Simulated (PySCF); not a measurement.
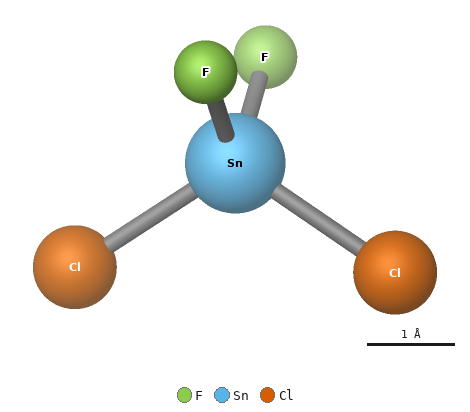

Fig. 1: The structure as given in the input (ball-and-stick view, seen at a tilt). Sticks mark near contacts. Bond lengths as drawn: Cl–Sn 2.27 Å and F–Sn 1.89 Å.

Energy and gradient calculation, with input and output: SnCl$_{2}$F$_{2}$

SnCl$_{2}$F$_{2}$, SMILES [F][Sn]([F])([Cl])[Cl], computed with HF/STO-3G, RHF (PySCF 2.14.0).

The geometry comes from this level: PBE0-D4/def2-TZVP.

## Input (job.py)
```python
import pyscf.grad
from pyscf import gto, scf

mol = gto.M(
    atom='mol.xyz',
    verbose=4,
    max_memory=1860,
    basis='sto-3g',
)

myscf = scf.RHF(mol)
myscf.conv_tol = 1e-10
myscf.kernel()
if not myscf.converged:
    myscf = myscf.newton().run(myscf.mo_coeff, myscf.mo_occ)

etot = myscf.e_tot
print('E = %.10f Eh' % etot)
grad = myscf.Gradients().kernel()
dip = myscf.dip_moment()
pop, q = myscf.mulliken_pop()
```

## File mol.xyz
```
5
Cl2F2Sn
F     -0.136000    -0.318500     1.871500
Sn     0.031600    -0.036600     0.013600
F      1.509000    -1.080200    -0.523100
Cl    -1.837700    -0.793000    -1.030000
Cl     0.483000     2.154700    -0.373400
```

Hardware: 1 thread of Intel Xeon @ 2.70GHz, 189 GiB of memory available, shared host.

Launched with:
```bash
OMP_NUM_THREADS=1 python job.py
```

## Output
```
PySCF version 2.14.0

[INPUT] num. atoms = 5
[INPUT] num. electrons = 102
[INPUT] charge = 0
[INPUT] spin (= nelec alpha-beta = 2S) = 0
[INPUT] symmetry False subgroup None
[INPUT] Mole.unit = angstrom
[INPUT] Symbol           X                Y                Z      unit          X                Y                Z       unit  Magmom
[INPUT]  1 F     -0.136000000000  -0.318500000000   1.871500000000 AA   -0.257002752941  -0.601877770674   3.536622442124 Bohr   0.0
[INPUT]  2 Sn     0.031600000000  -0.036600000000   0.013600000000 AA    0.059715345536  -0.069163976159   0.025700275294 Bohr   0.0
[INPUT]  3 F      1.509000000000  -1.080200000000  -0.523100000000 AA    2.851596721969  -2.041282159755  -0.988515735760 Bohr   0.0
[INPUT]  4 Cl    -1.837700000000  -0.793000000000  -1.030000000000 AA   -3.472749699113  -1.498552816780  -1.946417908302 Bohr   0.0
[INPUT]  5 Cl     0.483000000000   2.154700000000  -0.373400000000 AA    0.912737718165   4.071792880600  -0.705623734913 Bohr   0.0

nuclear repulsion = 798.395700138826
number of shells = 27
number of NR pGTOs = 165
number of NR cGTOs = 55
basis = sto-3g
ecp = {}

******** <class 'pyscf.scf.hf.RHF'> ********
method = RHF
initial guess = minao
damping factor = 0
level_shift factor = 0
DIIS = <class 'pyscf.scf.diis.CDIIS'>
diis_start_cycle = 1
diis_space = 8
diis_damp = 0
SCF conv_tol = 1e-10
SCF conv_tol_grad = None
SCF max_cycles = 50
direct_scf = True
direct_scf_tol = 1e-13
Set gradient conv threshold to 1e-05
Initial guess from minao.
init E= -7051.02702664801
  HOMO = -0.742525867332761  LUMO = -0.349489594259758  gap/eV = 10.69506
cycle= 1 E= -7068.62393027766  delta_E= -17.6  |g|= 0.378  |ddm|= 2.95
  HOMO = -0.32543291202727  LUMO = 0.183995781989402  gap/eV = 13.86226
cycle= 2 E= -7068.69515891947  delta_E= -0.0712  |g|= 0.0811  |ddm|= 0.877
  HOMO = -0.402153950919201  LUMO = 0.207048624985956  gap/eV = 16.57725
cycle= 3 E= -7068.6991641691  delta_E= -0.00401  |g|= 0.026  |ddm|= 0.188
  HOMO = -0.399742739983621  LUMO = 0.209125942458927  gap/eV = 16.56816
cycle= 4 E= -7068.69984590755  delta_E= -0.000682  |g|= 0.00686  |ddm|= 0.0897
  HOMO = -0.399206899137954  LUMO = 0.210222440587571  gap/eV = 16.58342
cycle= 5 E= -7068.69989646864  delta_E= -5.06e-05  |g|= 0.000639  |ddm|= 0.0304
  HOMO = -0.399205466639842  LUMO = 0.210173434669883  gap/eV = 16.58204
cycle= 6 E= -7068.69989684159  delta_E= -3.73e-07  |g|= 0.000109  |ddm|= 0.00233
  HOMO = -0.399197757481181  LUMO = 0.210179016639396  gap/eV = 16.58199
cycle= 7 E= -7068.69989685442  delta_E= -1.28e-08  |g|= 3.77e-05  |ddm|= 0.000411
  HOMO = -0.399198698297476  LUMO = 0.210179531674152  gap/eV = 16.58203
cycle= 8 E= -7068.69989685635  delta_E= -1.93e-09  |g|= 8.3e-06  |ddm|= 0.00018
  HOMO = -0.39919975754192  LUMO = 0.210180138219704  gap/eV = 16.58207
cycle= 9 E= -7068.69989685641  delta_E= -5.82e-11  |g|= 1.15e-06  |ddm|= 4.05e-05
  HOMO = -0.399199787858822  LUMO = 0.210180092427185  gap/eV = 16.58207
Extra cycle  E= -7068.69989685639  delta_E= 2.36e-11  |g|= 5.1e-07  |ddm|= 3.44e-06
converged SCF energy = -7068.69989685639
E = -7068.6998968564 Eh

******** <class 'pyscf.grad.rhf.Gradients'> for <class 'pyscf.scf.hf.RHF'> ********
unit = Eh/Bohr
--------------- RHF gradients ---------------
         x                y                z
0 F     0.0010578027    -0.0035454203     0.0121775247
1 Sn    -0.0183171449     0.0185398045    -0.0184054548
2 F     0.0101273628    -0.0077573347    -0.0009696422
3 Cl     0.0066819251     0.0003455151     0.0044783786
4 Cl     0.0004500542    -0.0075825647     0.0027191937
----------------------------------------------
Dipole moment(X, Y, Z, Debye):  0.79329, -0.80277,  0.80098
 ** Mulliken pop  **
pop of  0 F 1s            1.99936
pop of  0 F 2s            1.96801
pop of  0 F 2px           1.94827
pop of  0 F 2py           1.93370
pop of  0 F 2pz           1.47300
pop of  1 Sn 1s           2.00000
pop of  1 Sn 2s           1.99963
pop of  1 Sn 3s           1.99819
pop of  1 Sn 4s           2.00917
pop of  1 Sn 5s           0.90624
pop of  1 Sn 2px          2.00007
pop of  1 Sn 2py          2.00007
pop of  1 Sn 2pz          2.00007
pop of  1 Sn 3px          1.99808
pop of  1 Sn 3py          1.99803
pop of  1 Sn 3pz          1.99816
pop of  1 Sn 4px          1.99553
pop of  1 Sn 4py          1.99523
pop of  1 Sn 4pz          1.99598
pop of  1 Sn 5px          0.54588
pop of  1 Sn 5py          0.53522
pop of  1 Sn 5pz          0.56131
pop of  1 Sn 3dxy         1.99978
pop of  1 Sn 3dyz         1.99993
pop of  1 Sn 3dz^2        1.99968
pop of  1 Sn 3dxz         1.99986
pop of  1 Sn 3dx2-y2      1.99979
pop of  1 Sn 4dxy         1.99347
pop of  1 Sn 4dyz         1.99796
pop of  1 Sn 4dz^2        1.99060
pop of  1 Sn 4dxz         1.99595
pop of  1 Sn 4dx2-y2      1.99388
pop of  2 F 1s            1.99936
pop of  2 F 2s            1.96801
pop of  2 F 2px           1.64274
pop of  2 F 2py           1.79055
pop of  2 F 2pz           1.92164
pop of  3 Cl 1s           1.99998
pop of  3 Cl 2s           1.99907
pop of  3 Cl 3s           1.99249
pop of  3 Cl 2px          1.99418
pop of  3 Cl 2py          1.99841
pop of  3 Cl 2pz          1.99785
pop of  3 Cl 3px          1.65958
pop of  3 Cl 3py          1.90564
pop of  3 Cl 3pz          1.87662
pop of  4 Cl 1s           1.99998
pop of  4 Cl 2s           1.99907
pop of  4 Cl 3s           1.99249
pop of  4 Cl 2px          1.99903
pop of  4 Cl 2py          1.99217
pop of  4 Cl 2pz          1.99924
pop of  4 Cl 3px          1.94365
pop of  4 Cl 3py          1.54047
pop of  4 Cl 3pz          1.95771
 ** Mulliken atomic charges  **
charge of    0F =     -0.32234
charge of    1Sn =      1.49226
charge of    2F =     -0.32230
charge of    3Cl =     -0.42381
charge of    4Cl =     -0.42381
```

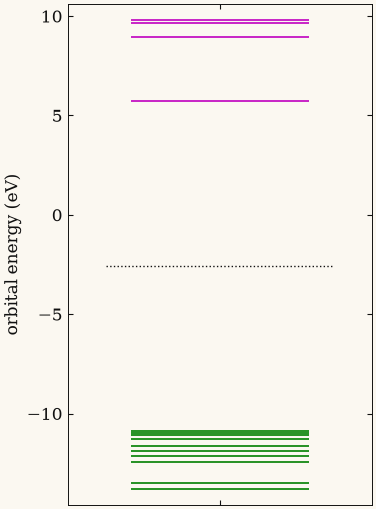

Fig. 2: Orbital energies near the frontier; the dotted line parts filled from empty levels, and levels within 0.02 eV of each other stand side by side. Highest filled −10.86 eV, lowest empty 5.72 eV, 16.58 eV apart.

## Key numbers

- outcome: converged
- total energy: −7068.699897 hartree
- basis functions: 55
- largest force: 1.641 eV/Å
- HOMO: −10.86 eV
- LUMO: 5.72 eV
- dipole moment: 1.38 D
- wall time: 6.9 s
- peak memory: 0.13 GiB

## Remarks

Further notes kept with the run: no relativistic term for heavy atoms.
